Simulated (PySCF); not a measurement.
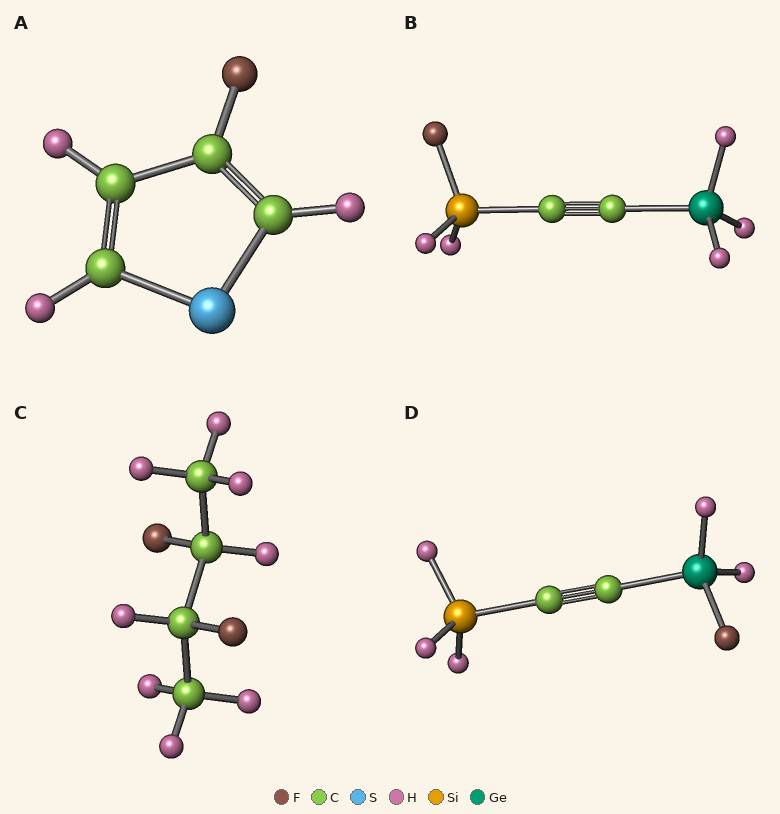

The picture comes from a calculation with PySCF.

Question: Which panel belongs to which SMILES?
(1) F[SiH2]C#[C][GeH3]
(2) Fc1ccsc1
(3) [F][GeH2][C]#C[SiH3]
(4) C[C@H](F)[C@@H](C)F

Answer: A is (2), B is (1), C is (4), D is (3).

Timing: 4 timed runs behind this (inputs of 9 to 14 atoms) needed 18 to 46 s of wall time each, on one thread (processor not recorded).
